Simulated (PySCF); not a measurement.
## Electronic structure of C$_{5}$H$_{7}$FN$_{2}$ (SMILES FCCn1ccnc1) in real space

```yaml
atoms:
  - { symbol: F, position_ang: [-1.8080, -0.8233, 1.5460] }
  - { symbol: C, position_ang: [-1.9659, 0.0007, 0.4623] }
  - { symbol: C, position_ang: [-1.0016, -0.4051, -0.6555] }
  - { symbol: N, position_ang: [0.3520, -0.0278, -0.3624] }
  - { symbol: C, position_ang: [1.2009, -0.6533, 0.5098] }
  - { symbol: C, position_ang: [2.3475, 0.0849, 0.5117] }
  - { symbol: N, position_ang: [2.2218, 1.1429, -0.3321] }
  - { symbol: C, position_ang: [1.0239, 1.0529, -0.8328] }
  - { symbol: H, position_ang: [-1.7707, 1.0219, 0.8052] }
  - { symbol: H, position_ang: [-3.0055, -0.1029, 0.1362] }
  - { symbol: H, position_ang: [-1.3108, 0.0864, -1.5812] }
  - { symbol: H, position_ang: [-1.0568, -1.4904, -0.7882] }
  - { symbol: H, position_ang: [0.9154, -1.5366, 1.0419] }
  - { symbol: H, position_ang: [3.2529, -0.0775, 1.0601] }
  - { symbol: H, position_ang: [0.6002, 1.7355, -1.5430] }
```

Geometry: GFN2-xTB.

Method: CAM-B3LYP/def2-SVPD, SCF density, gas phase in PySCF 2.14.0.

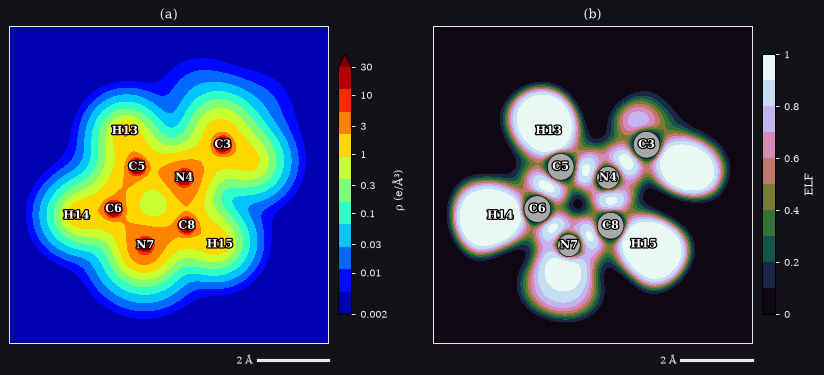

Figure 1. (a) electron density; (b) ELF on the plane of atoms C3, N4 and C5. Grey discs cover the atomic cores in the ELF map.

Q: Interpret the plot.

A: The plane passes through C, N and H nuclei. C–N (1.30 Å): ρ at the midpoint is about 2.7 e/Å³; the ELF peaks at about 0.90 between the atoms; localised, covalent bonding. C–C (1.36 Å): the density is about 2.2 e/Å³ at the midpoint; the ELF peaks at about 0.95 between the atoms (localised, covalent bonding). C–H (1.07 Å): the density is about 2.1 e/Å³ at the midpoint; the ELF climbs to about 1 towards the hydrogen, as it does in any bond to H: an ordinary covalent bond to hydrogen. C–N (1.36 Å): ρ is about 2.4 e/Å³ halfway; the ELF peaks at about 0.90 between the atoms; a covalent bond. C–N (1.44 Å): the density is about 2 e/Å³ at the midpoint; the ELF peaks at about 0.95 between the atoms (localised, covalent bonding). The ELF also peaks beside N7, away from the bonds: lone-pair regions.

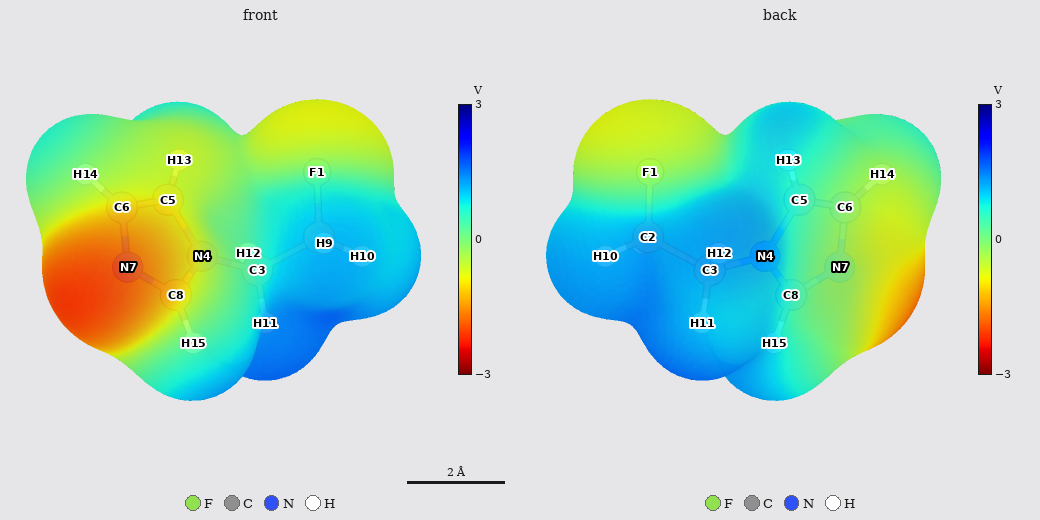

Figure 2. The electrostatic potential painted on the density surface at 0.002 e/bohr³, seen from the front and from behind; red is negative and blue positive.

Q: Which sites attract a positive test charge, and which a negative one?

A: A positive charge is drawn to the negative regions and a negative charge to the positive ones. The most negative region (about −2.2 V, or −51 kcal/mol for a unit charge) lies over N7, the most positive (about +1.6 V, or +37 kcal/mol for a unit charge) over C2, C3 and H11. N7 is a likely acceptor of a hydrogen bond.

Q: What dipole moment does the calculation give?

A: Its dipole moment is 4.08 D.

The TDDFT CAM-B3LYP/def2-SVPD run behind this (15 atoms in its input) took 2.2 min (wall time) on one thread (processor not recorded).
